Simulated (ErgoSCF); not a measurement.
# AlH (SMILES [AlH]): HF/STO-2G

What is the energy change on altering one bond length of AlH at HF/STO-2G? 

The calculation is run with ErgoSCF 3.8.

6 further runs of the same task are left out: 4 that didn't finish, 2 set aside as unsound or not needed.

## (1) Starting point

AlH has 2 atoms, charge 0, and is taken as a singlet. SMILES: `[AlH]`. The shape comes from GFN2-xTB, which is rough for such elements, and wasn't checked as a minimum.

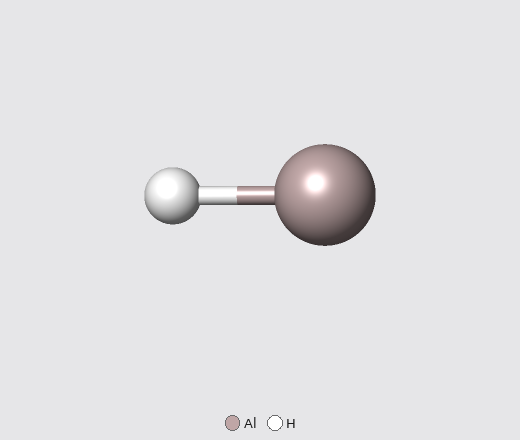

The structure, seen from a chosen angle (aluminium light grey, hydrogen white).

## (2) The energy at HF/STO-2G

Contents of job.ego:

```
set_nthreads(1)
molecule_inline
Al   0.00000000   0.00000000   0.00000000
H    0.00000000   0.00000000   3.04901641
EOF
scf.max_number_of_iterations = 100
basis = "STO-2G"
scf.output_mulliken_pop = 1
tmpdir = "."
scf.use_diagonalization = 1
run "HF"
```

On the command line:

```console
$ ergo job.ego
```

Log:

```text
INMA ERGO version 3.8
INMA reading input from file job.ego
INMA Al (charge=13.0) 0.000000 0.000000 0.000000
INMA H (charge=1.0) 0.000000 0.000000 3.049016
INMA  max_number_of_iterations := 100
INMA  basis := STO-2G
INMA Basis really set to STO-2G
INMA  output_mulliken_pop := 1
INMA  use_diagonalization := 1
INMA running HF
INMA Running HF
INSC SCF_general constructor, number of basis functions: 10
INSC Min internuclear distance:      3.04902 a.u.  =      1.61347 Angstrom
INSC Max internuclear distance:      3.04902 a.u.  =      1.61347 Angstrom
INSC Euclidean norm of overlap matrix =          1.69300171652  (acc 1.49e-08)
INSC Euclidean norm of invCholFactor after truncation =          1.68628308984
INSC Beginning of SCF cycle 1
INSC nuclearEnergy, energy_2el, energy = 4.263670, 68.404649, -198.026788
INSC Energy   1 =       -198.02678763072
INSC maxabs FDS-SDF is     21.9
INDE E_HOMO =         -0.50891076758
INDE E_LUMO =         -0.39929852233
INSC Beginning of SCF cycle 2
INSC nuclearEnergy, energy_2el, energy = 4.263670, 100.352989, -232.522829
INSC Energy   2 =       -232.52282921547
INSC maxabs FDS-SDF is     0.49
INSC using DIIS to get combined Fock matrix, number of iters used for DIIS:  2
INDE E_HOMO =         -0.17075017715
INDE E_LUMO =          0.21148053994
INSC Beginning of SCF cycle 3
INSC nuclearEnergy, energy_2el, energy = 4.263670, 97.970044, -232.762955
INSC Energy   3 =       -232.76295478086  ( diff     -0.240125565390173 )
INSC maxabs FDS-SDF is   0.0213
INSC using DIIS to get combined Fock matrix, number of iters used for DIIS:  3
INDE E_HOMO =         -0.22231659214
INDE E_LUMO =          0.16836751740
INSC Beginning of SCF cycle 4
INSC nuclearEnergy, energy_2el, energy = 4.263670, 97.877335, -232.763300
INSC Energy   4 =       -232.76329967993  ( diff     -0.000344899071479 )
INSC maxabs FDS-SDF is  0.00102
INSC using DIIS to get combined Fock matrix, number of iters used for DIIS:  4
INDE E_HOMO =         -0.22156293762
INDE E_LUMO =          0.16859904126
INSC Beginning of SCF cycle 5
INSC nuclearEnergy, energy_2el, energy = 4.263670, 97.878753, -232.763304
INSC Energy   5 =       -232.76330370126  ( diff     -0.000004021334234 )
INSC maxabs FDS-SDF is 9.98e-05
INSC using DIIS to get combined Fock matrix, number of iters used for DIIS:  5
INDE E_HOMO =         -0.22164832274
INDE E_LUMO =          0.16861015592
INSC Beginning of SCF cycle 6
INSC nuclearEnergy, energy_2el, energy = 4.263670, 97.878350, -232.763304
INSC Energy   6 =       -232.76330374635  ( diff     -0.000000045087489 )
INSC maxabs FDS-SDF is 1.41e-05
INSC using DIIS to get combined Fock matrix, number of iters used for DIIS:  6
INDE E_HOMO =         -0.22164234575
INDE E_LUMO =          0.16860926323
INSC Beginning of SCF cycle 7
INSC nuclearEnergy, energy_2el, energy = 4.263670, 97.878363, -232.763304
INSC Energy   7 =       -232.76330374719  ( diff     -0.000000000837645 )
INSC maxabs FDS-SDF is 2.27e-07
INSC using DIIS to get combined Fock matrix, number of iters used for DIIS:  7
INDE E_HOMO =         -0.22164265058
INDE E_LUMO =          0.16860888733
INSC Beginning of SCF cycle 8
INSC nuclearEnergy, energy_2el, energy = 4.263670, 97.878363, -232.763304
INSC Energy   8 =       -232.76330374719  ( diff     -0.000000000000341 )
INSC maxabs FDS-SDF is 1.35e-08
RESC CONVERGED after   8 iterations.
RESC FINAL ENERGY:       -232.76330374719
TISC Main SCF loop took      0.02 usr cpu s       0.01 sys cpu s       0.03 wall s
INSC SCF: dipole_moment_x [atomic units] =      -0.00000000
INSC SCF: dipole_moment_y [atomic units] =      -0.00000000
INSC SCF: dipole_moment_z [atomic units] =       0.36714206
INSC Sum of Mulliken charges (electrons):      14.0000000
INSC Mulliken charge of atom 0 =       0.1503729
INSC Mulliken charge of atom 1 =      -0.1503729
INSC Sum of Mulliken atomic charges:       0.0000000
```

It took 0.34 s on 1 thread of Intel Xeon 6975P-C (Granite Rapids), shared host; peak memory 0.26 GiB.

## (3) The distorted shape at the same level

Contents of run.inp:

```
# AlH, HF
set_nthreads(1)
scf.output_mulliken_pop = 1
tmpdir = "."
basis = "STO-2G"
scf.use_diagonalization = 1
scf.max_number_of_iterations = 100
molecule_inline
Al 0.00000000 0.00000000 0.15244421
H  0.00000000 0.00000000 3.04901641
EOF
run "HF"
```

On the command line:

```console
$ ergo run.inp
```

Log, shortened:

```text
[...]
INSC SCF_general constructor, number of basis functions: 10
[...]
INSC Energy   1 =       -198.08841383674
[...]
INDE E_LUMO =          0.16901892556
[...]
INSC Energy   8 =       -232.76110828469  ( diff     -0.000000000000028 )
[...]
RESC CONVERGED after   8 iterations.
RESC FINAL ENERGY:       -232.76110828469
[...]
INSC SCF: dipole_moment_x [atomic units] =       0.00000000
INSC SCF: dipole_moment_y [atomic units] =      -0.00000000
INSC SCF: dipole_moment_z [atomic units] =       0.41629683
[...]
```

Wall time 0.36 s (1 thread of Intel Xeon 6975P-C (Granite Rapids), shared host); peak memory 0.26 GiB.

## (4) Summary of results

Level: HF/STO-2G.

```
                                                          quantity          value
                                         first shape: total energy  -232.76330 Eh
                                        first shape: dipole moment         0.93 D
                                     distorted shape: total energy  -232.76111 Eh
                                    distorted shape: dipole moment         1.06 D
energy change with the Al1–H2 bond shortened from 1.613 to 1.533 Å       0.060 eV
```

In words: With the Al1–H2 bond shortened from 1.613 to 1.533 Å the energy rises by 0.06 eV (5.8 kJ/mol). The first shape isn't relaxed at this level, so the change isn't measured from a minimum. The minimal basis adds a large error of its own.
